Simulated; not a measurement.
## ZrS2 (1T monolayer): the G0W0 gap against the k mesh

Wanted: mesh convergence of the gap correction in ZrS2 (1T monolayer).

Calculated with an electronic-structure code; G0W0 on LDA, plane waves, PAW.

## Step 1: The structure

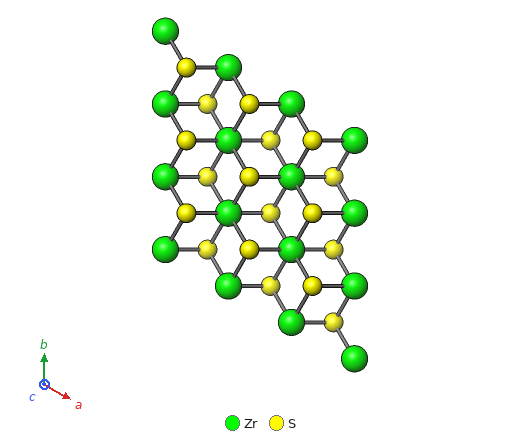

The cell as given, from above (zirconium green, sulfur yellow). 3×3×1 cells are drawn. Some periodic images of atoms are drawn too.

The cell holds 3 atoms: 1 Zr and 2 S. Its edges and angles: a = 3.611 Å, b = 3.611 Å, c = 28.900 Å, α = 90.0°, β = 90.0°, γ = 120.0°. Vacuum lies along c.

The structure was relaxed with LDA. The runs that relaxed it are not among those shown. The default PAW set here is soft_2. Its files were made with PBE. The Coulomb interaction is cut off across the vacuum.

## Step 2: The 3×3×1 mesh

Now the one-shot GW correction: screening in the RPA, then the self-energy of the levels asked for.

input.yaml

```yaml
crystal:
  lattice:
    - [3.6110148621, 0.0, 0.0]
    - [-1.8055074311, 3.127230604, 0.0]
    - [0.0, 0.0, 28.9]
  atoms:
    - { symbol: Zr, position: [0.0, 0.0, 0.5] }
    - { symbol: S, position: [0.3333333333, 0.6666666667, 0.5497185751] }
    - { symbol: S, position: [0.6666666667, 0.3333333333, 0.4502814249] }
  periodic: [true, true, false]
kpoints:
  mp_grid: { grid: [3, 3, 1] }
hamiltonian:
  xc: lda
scf:
  occupations: { method: fixed }
gw:
  n_empty_bands: 397
  ecut_chi: 66.0
  qp_bands: [v2, c2]
  qp_kpoints: band_edges
  screening: { model: contour_deformation }
```

Command:

```console
$ dft run input.yaml --threads 3 --pin off --max-ram 92160MiB --backend cuda --events-out ev --progress --plain --runs-dir out --devices 1 --max-vram 13GiB
```

Numbers of over 12 decimals in the logs are rounded to 6 here.

The log of the run:

```text
GPUs: using 1 of 1 available (devices: 1).
Engine: dft, x86_64-unknown-linux-gnu
Pseudopotentials: kind: paw
Pseudopotential: Zr, paw, valence charge 12, recommended cutoff 420 eV (normal), Zr.paw
Pseudopotential: S, paw, valence charge 6, recommended cutoff 420 eV (normal), S.paw
Functional definition: SPW92
  exchange = slater_x
  correlation = pw_c
device memory: the entry about to start is reckoned to put 1.9 GiB on a device that reports 58.6 GiB free (of which the cap on the GPU budget leaves the run 13.0 GiB)
GPU FFT provider: cuFFT
GPU libraries: cuBLAS 13.8.2, cuFFT 12.4.0, cuSOLVER 12.3.4
Crystal: 3 atoms, lattice volume = 326.353 Å³
Basis set: ecut = 420 eV, 6301 PW (Γ)
Bands: 16, of which v1, the nominal top of the filled ones, is band 12 counted from 1 (11 counted from 0)
Symmetry: 12 space group operations
Space group: P-3m1 (ITA 164), of the structure as read, at distance tolerance 6.9e-5 Å
k-points: 3 of 9
Non-local potential: Zr, projectors of the file, l = 0: 3, l = 1: 2, l = 2: 2, l = 3: 2
Non-local potential: S, projectors of the file, l = 0: 2, l = 1: 2, l = 2: 2
PAW form: soft (Blöchl's): semilocal exchange-correlation on the pseudo side does not see the compensation charge
PAW frozen core: Zr, regenerated for the run's functional, and the local potential with it (the file was generated under x = pbe(κ = 0.804, μ = 0.219515), c = pbe(β = 0.066725))
PAW frozen core: S, regenerated for the run's functional, and the local potential with it (the file was generated under x = pbe(κ = 0.804, μ = 0.219515), c = pbe(β = 0.066725))
PAW one-centre angular grid: Zr, 590 points (default); XC on 64 Gauss nodes
PAW one-centre angular grid: S, 110 points (default); XC on 64 Gauss nodes
Initial density: superposition of atomic densities (neutral atoms: chi_scale 0, normalization atom), corrected by the library's trained network
Initial wavefunctions: pseudopotential atomic-orbital guess
GPU buffer pool allocated for 125000 grid points (all kernels)
GPU transforms: local potential and band sums: pruned to the plane-wave sphere, on 25×25×200
Functional: x = slater, c = lda
SCF iter   1: F=—  HF=-5820.926483 eV  |F-HF|=—  |Δ(HF+E_count)|=         —  Δρ=2.30e-3  dr2=1.24e-2  ethr=1.77e-3  ⟨swp⟩=7.0  Hψ=311  notcnv=0  defer=5
preconditioner: auto → none  [insulator: Δε(μ)=1.075 eV  Ē_g=7.810 eV  n_scr=16 (ndim 8)  ℏωp=8.2 eV  f_vac=0.767  ε∞_Penn≈2.1]
SCF iter   2: F=—  HF=-5820.924858 eV  |F-HF|=—  |Δ(HF+E_count)|=   1.63e-3  Δρ=1.21e-3  dr2=8.17e-3  ethr=5.19e-5  ⟨swp⟩=4.0  Hψ=134  notcnv=0  defer=5
SCF iter   3: F=—  HF=-5820.923875 eV  |F-HF|=—  |Δ(HF+E_count)|=   9.83e-4  Δρ=8.46e-4  dr2=3.35e-3  ethr=3.41e-5  ⟨swp⟩=2.7  Hψ=77  notcnv=0  defer=6
SCF iter   4: F=—  HF=-5820.923480 eV  |F-HF|=—  |Δ(HF+E_count)|=   3.94e-4  Δρ=3.48e-4  dr2=5.39e-4  ethr=1.40e-5  ⟨swp⟩=2.7  Hψ=73  notcnv=0  defer=5
SCF iter   5: F=—  HF=-5820.923559 eV  |F-HF|=—  |Δ(HF+E_count)|=   7.86e-5  Δρ=5.77e-5  dr2=6.87e-6  ethr=2.24e-6  ⟨swp⟩=3.3  Hψ=96  notcnv=0  defer=5
SCF iter   6: F=—  HF=-5820.923582 eV  |F-HF|=—  |Δ(HF+E_count)|=   2.30e-5  Δρ=2.22e-5  dr2=9.73e-7  ethr=2.86e-8  ⟨swp⟩=3.7  Hψ=99  notcnv=0  defer=6
SCF iter   7: F=—  HF=-5820.923583 eV  |F-HF|=—  |Δ(HF+E_count)|=   7.80e-7  Δρ=1.24e-5  dr2=6.56e-7  ethr=4.05e-9  ⟨swp⟩=2.7  Hψ=89  notcnv=0  defer=6
SCF iter   8: F=—  HF=-5820.923583 eV  |F-HF|=—  |Δ(HF+E_count)|=   5.83e-8  Δρ=6.26e-6  dr2=2.47e-7  ethr=2.73e-9  ⟨swp⟩=3.3  Hψ=90  notcnv=0  defer=6
SCF iter   9: F=-5820.923583 eV  HF=-5820.923583 eV  |F-HF|=3.25e-8  |Δ(HF+E_count)|=   2.96e-8  Δρ=2.64e-6  dr2=3.87e-8  ethr=4.17e-10  ⟨swp⟩=11.3  Hψ=268  notcnv=0
SCF 1 converged in 9 iterations: F = -5820.923583 eV  dr2 = 3.87e-8
[...]
device memory: the entry about to start is reckoned to put 2.6 GiB on a device that reports 58.6 GiB free (of which the cap on the GPU budget leaves the run 13.0 GiB)
NSCF: frozen V_eff on 3 k-points
[...]
device memory: the entry about to start is reckoned to put 5.0 GiB on a device that reports 59.2 GiB free (of which the cap on the GPU budget leaves the run 13.0 GiB)
NSCF: frozen V_eff on 3 k-points
WARN: eigensolver did not converge (k=2): 2 band(s) unlocked after 6 eigensolves, warm-restarted (20 sweeps on the last) at ethr=6.65e-12 eV (storage-precision floor; scheduled 1.00e-12 eV) (lowest unlocked band 412, counted from 0; max residual 2.42e-5 eV among the unlocked bands, 2.42e-5 eV over every band; other slots of this pass that fall short are told together in one closing line; warning suppressed until the next SCF loop or pass starts)
G₀W₀ screening: q 1/3
[... further progress lines ...]
device memory: the entry about to start is reckoned to put 0.6 GiB on a device that reports 59.6 GiB free (of which the cap on the GPU budget leaves the run 13.0 GiB)
NSCF: frozen V_eff on 1 k-points
SCF converged after 9 iterations
Free energy (F): -5820.923583 eV
Harris-Foulkes:  -5820.923583 eV  (|F-HF|=3.25e-8)
Internal energy: -5820.923583 eV  (E = F + TS)
E sigma→0 (E₀):  -5820.923583 eV
Fermi energy:    -6.443637 eV
--- Per-component energies (eV) ---
  E_band       = -487.572381
  E_kinetic    = 550.321354
  E_local      = -28193.367400  (includes V_loc(G=0)·N_el)
  E_nonlocal   = 140.686176
  E_hartree    = 13738.059686
  E_xc         = -354.304586
  E_vxc        = -367.719336  (∫ρ·V_xc dr)
  E_paw        = -3986.136780  (= ΣΔE_a)
  E_vpaw       = -93.623822  (= ΣTr[D̂ρ^β])
  E_aug_tail   = 0.000024  (compensation charges beyond the density's cutoff)
  E_ewald      = 12283.141148
  E_core_change = 0.676796  (= ΣΔE_core)
  E_smearing   = -0.000000  (= −TS)
  E_closure    = 0.000000  (closes the sum)
  Σ components = -5820.923583   (vs F -5820.923583, Δ=0.00e0)
--- Band table (eV) ---
  k-point 0: bands = [... 8 lower, -9.2486, -7.4445, -6.4436, -6.4436, -4.9703, -4.9703, -4.0098, -1.1211]
  k-point 1: bands = [... 8 lower, -9.0221, -8.9565, -7.4686, -7.3216, -5.3552, -3.3690, -3.0566, -1.2419]
  k-point 2: bands = [... 8 lower, -9.7483, -8.3950, -8.3950, -8.1146, -4.2088, -3.3514, -3.3514, -1.0937]
--- G₀W₀: contour deformation, 7 samples at zero and on the imaginary axis and 1 off it, 9 q-points, 397 empty bands' worth ---
  eigenvalues of the whole cell's RPA ε∞ on this k-mesh (on a slab, of 1 + 4πα/V) = 1.1575, 6.1423, 6.1423; static W/v taken at q = 0 is 0.386509
  band pass: the eigensolver left bands unlocked in 1 slot; of largest residual, k=2: 1 band unlocked, the lowest band 413 (counted from 1), max residual 2.42e-5 eV over all its bands; `*` marks the rows of those k-points, and any row can be off: every row's sums read bands of every k-point
  gw.qp_kpoints: band_edges: 2 of 3 stored k-points solved, in 1 pass; an edge of the gap read off the rows below is read off those points alone
    valence top: of the k-points left out ik 2 came nearest to being solved in a further pass, in band 12 (counted from 1, as in the quasiparticle table): it holds the edge there only if its correction is more favourable than any solved in that band by at least 1.671 eV; those differ by 0.035 eV
    conduction bottom: of the k-points left out ik 2 came nearest to being solved in a further pass, in band 13 (counted from 1, as in the quasiparticle table): it holds the edge there only if its correction is more favourable than any solved in that band by at least 1.146 eV; those differ by 0.168 eV
    ik  band        ε_KS         Σx   Σc(E_QP)       V_xc       Z   E_QP_lin       E_QP  E_QP is
     0    11     -6.4436   -18.5212     2.2910   -16.1567  0.6805    -6.5174    -6.5172  root
     0    12     -6.4436   -18.5212     2.2910   -16.1567  0.6805    -6.5174    -6.5172  root
     0    13     -4.9703   -10.1325    -5.2962   -16.2828  0.6854    -4.0618    -4.1161  root
     0    14     -4.9703   -10.1325    -5.2962   -16.2828  0.6854    -4.0618    -4.1161  root
     1    11     -7.4686   -18.1885     2.4202   -15.6436  0.6705    -7.5943    -7.5934  root
     1    12     -7.3216   -17.6746     2.4136   -15.1525  0.6695    -7.4306    -7.4300  root
     1    13     -5.3552    -9.8622    -4.5328   -15.0809  0.6888    -4.6402    -4.6694  root
     1    14     -3.3690   -10.9202    -5.7961   -17.5938  0.6657    -2.4479    -2.4914  root
```

The job ended after 13 s (1 × NVIDIA H100 80GB HBM3 (shared by 6 runs) with 3 threads of AMD EPYC 7R13 (Zen 3), shared host; peak memory 1.3 GiB).

Numbers from this step:

| Property | Result |
| --- | --- |
| bands summed | 409 |
| plane waves in the screening matrix | 417 |
| q-points in the mesh | 9 |
| G0W0 gap on the mesh | 1.848 eV |
| k of the valence top | 0, 0, 0 |
| k of the conduction bottom | 0, 0.3333, 0 |
| starting gap on the mesh | 1.088 eV |
| Z at the valence top | 0.6805 |
| Z at the conduction bottom | 0.6888 |
| least direct G0W0 gap on the computed points | 2.401 eV |

The gap on the mesh goes from 1.09 eV to 1.85 eV, a correction of +0.76 eV. Between the two edge states, bare exchange in place of the xc potential would open the gap by 7.58 eV, and correlation takes back 6.82 eV.

## Step 3: The 6×6×1 mesh

Only the mesh changes. It samples the long-range screening, which converges on its own terms.

Changes to input.yaml since step 2:

```diff
@@ -11,3 +11,3 @@
 kpoints:
-  mp_grid: { grid: [3, 3, 1] }
+  mp_grid: { grid: [6, 6, 1] }
 hamiltonian:
```

The log of the run:

```text
GPUs: using 1 of 1 available (devices: 1).
[...]
GPU FFT provider: cuFFT
GPU libraries: cuBLAS 13.8.2, cuFFT 12.4.0, cuSOLVER 12.3.4
Crystal: 3 atoms, lattice volume = 326.353 Å³
Basis set: ecut = 420 eV, 6301 PW (Γ)
Bands: 16, of which v1, the nominal top of the filled ones, is band 12 counted from 1 (11 counted from 0)
[... 1 set-up line as in the run before ...]
[...]
k-points: 7 of 36
[...]
GPU buffer pool allocated for 125000 grid points (all kernels)
[...]
SCF iter   1: F=—  HF=-5821.121701 eV  |F-HF|=—  |Δ(HF+E_count)|=         —  Δρ=2.90e-3  dr2=3.78e-2  ethr=1.77e-3  ⟨swp⟩=7.6  Hψ=727  notcnv=0  defer=14
[...]
SCF iter   8: F=-5821.115101 eV  HF=-5821.115101 eV  |F-HF|=7.53e-9  |Δ(HF+E_count)|=   9.64e-9  Δρ=1.59e-6  dr2=9.57e-9  ethr=4.17e-10  ⟨swp⟩=11.7  Hψ=598  notcnv=0
SCF 1 converged in 8 iterations: F = -5821.115101 eV  dr2 = 9.57e-9
[...]
0    11     -6.5022   -18.1489     1.7551   -16.1531  0.7077    -6.7451    -6.7428  root
     0    12     -6.5022   -18.1489     1.7551   -16.1531  0.7077    -6.7451    -6.7428  root
     0    13     -4.9458   -10.5045    -4.7594   -16.2747  0.7107    -3.8725    -3.9350  root
     0    14     -4.9458   -10.5045    -4.7594   -16.2747  0.7107    -3.8725    -3.9350  root
     1    11     -7.1335   -17.6075     1.6196   -15.7752  0.7021    -7.3481    -7.3462  root
     1    12     -7.0019   -17.5295     2.1312   -15.0767  0.6954    -7.3283    -7.3235  root
     1    13     -4.9320   -10.3377    -4.4720   -15.7432  0.7101    -3.9428    -3.9985  root
     1    14     -4.1394   -11.0067    -4.8537   -16.8204  0.6948    -3.1150    -3.1795  root
[...]
5    11     -8.4146   -17.9519     2.4710   -15.1923  0.6700    -8.7070    -8.7031  root
     5    12     -7.6898   -17.8886     2.4043   -15.1508  0.6828    -8.0295    -8.0232  root
     5    13     -4.7112   -10.4539    -4.3546   -15.6925  0.7041    -3.7766    -3.8272  root
     5    14     -3.4618   -10.5844    -5.2677   -16.8270  0.6826    -2.4269    -2.4870  root
[key lines of the parts left out:]
SCF converged after 8 iterations
Free energy (F): -5821.115101 eV
Fermi energy:    -6.502166 eV
```

Run time: 21 s. Hardware: 1 × NVIDIA H100 80GB HBM3 (shared by 6 runs) with 3 threads; peak memory 1.7 GiB.

Numbers from this step:

```
bands summed                                 : 409
plane waves in the screening matrix          : 417
q-points in the mesh                         : 36
G0W0 gap on the mesh                         : 2.079 eV
k of the valence top                         : 0, 0, 0
k of the conduction bottom                   : 0, -0.5, 0
starting gap on the mesh                     : 0.9784 eV
Z at the valence top                         : 0.7077
Z at the conduction bottom                   : 0.7136
least direct G0W0 gap on the computed points : 2.808 eV
```

Against the run with 3×3×1 mesh, 397 empty bands, screening to 66 eV, the gap moves by +0.23 eV, while the start moved by −0.11 eV. A band edge is found at another k point on this mesh.

## Step 4: The 12×12×1 mesh

Changes to input.yaml since step 3:

```diff
@@ -11,3 +11,3 @@
 kpoints:
-  mp_grid: { grid: [6, 6, 1] }
+  mp_grid: { grid: [12, 12, 1] }
 hamiltonian:
```

The log of the run:

```text
GPUs: using 1 of 1 available (devices: 1).
[...]
GPU FFT provider: cuFFT
GPU libraries: cuBLAS 13.8.2, cuFFT 12.4.0, cuSOLVER 12.3.4
Crystal: 3 atoms, lattice volume = 326.353 Å³
Basis set: ecut = 420 eV, 6301 PW (Γ)
Bands: 16, of which v1, the nominal top of the filled ones, is band 12 counted from 1 (11 counted from 0)
[... 1 set-up line as in the run before ...]
[...]
k-points: 19 of 144
[...]
17    14     -3.4612   -10.5437    -5.1587   -16.7001  0.6870    -2.4046    -2.4635  root
    18    11     -8.4271   -18.1277     2.5687   -15.2563  0.6598    -8.7326    -8.7298  root *
    18    12     -8.1620   -18.0005     2.6753   -14.9021  0.6857    -8.5944    -8.5852  root *
    18    13     -4.1699   -10.0641    -5.1957   -16.3118  0.7090    -3.0519    -3.1178  root *
    18    14     -3.3427   -10.6795    -5.2551   -16.9392  0.6835    -2.2767    -2.3381  root *
[key lines of the parts left out:]
SCF converged after 8 iterations
Free energy (F): -5821.128005 eV
Fermi energy:    -6.508071 eV
```

Elapsed: 69 s, on 1 × NVIDIA H100 80GB HBM3 (shared by 6 runs) with 3 threads; peak memory 2.6 GiB; 1.9 min of CPU time.

Numbers from this step:

```yaml
bands_summed: 409
plane_waves_in_the_screening_matrix: 417
g0w0_gap_on_the_mesh: 2.182 eV
k_of_the_valence_top: 0, 0, 0
k_of_the_conduction_bottom: 0, -0.5, 0
starting_gap_on_the_mesh: 0.9874 eV
least_direct_g0w0_gap_on_the_computed_points: 2.906 eV
```

Against the run with 6×6×1 mesh, 397 empty bands, screening to 66 eV, the gap moves by +0.10 eV.

## Step 5: The meshes together

Times are wall times on 1 × NVIDIA H100 80GB HBM3 (shared by 6 runs) with 3 threads of AMD EPYC 7R13 (Zen 3), shared host, good to a factor of about two.

```csv
mesh,points,irreducible,start (eV),G0W0 (eV),shift (eV),mean of 1 + 4πα/V (set by the cell height),time
3×3×1,9,3,1.088,1.848,+0.759,4.48,13 s
6×6×1,36,7,0.978,2.079,+1.101,2.91,21 s
12×12×1,144,19,0.987,2.182,+1.195,2.52,69 s
```

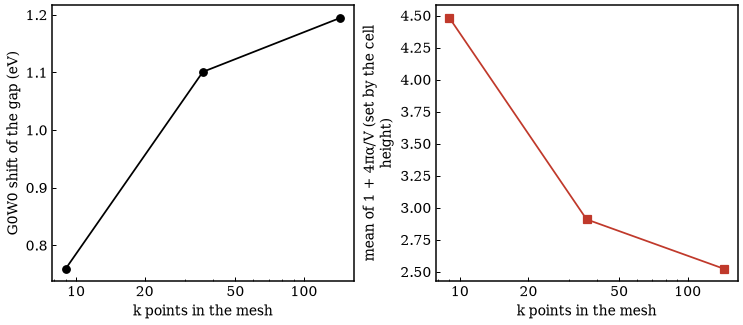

Shift and screening against the mesh.

## Step 6: What came out

| Property | Result |
| --- | --- |
| 3×3×1 | 1.848 eV (shift +0.759) |
| 6×6×1 | 2.079 eV (shift +1.101) |
| 12×12×1 | 2.182 eV (shift +1.195) |
| settings | LDA start, 397 empty bands, 66 eV |

**Reading.** The shift is +0.76 eV on 3×3×1 and +1.19 eV on 12×12×1; the last step moves it by +0.093 eV. The mean of 1 + 4πα/V (set by the cell height) ranges from 2.52 to 4.48 and ends at 2.52; the coarsest mesh overstates it. The starting gap changes too, by 0.11 eV, since the meshes hold different points and converge the density differently. From 9 to 144 points the time grows 5.3-fold. Bands and cutoff are modest here, so the values stand off the basis limit. The many-body steps are scalar-relativistic: spin-orbit coupling is not in them.

[Paths, hosts, dates, memory and timing lines, banners, echoed tables and standing remarks are left out of the program output.]

[Logs are printed without paths, hosts, clocks, repeated set-up lines and the standing remarks that a program may print on its own settings, such as how far it seeks lower states.]

[Runs of the session that timed out or met a known fault of the program may be left out.]

[Cells called generated may have been cut or substituted from an entry of the Crystallography Open Database or the Materials Project.]

[Hosts, paths, dates, database ids (printed as entryN), source tags and the programs' standing remarks are cut or masked in the printed files.]
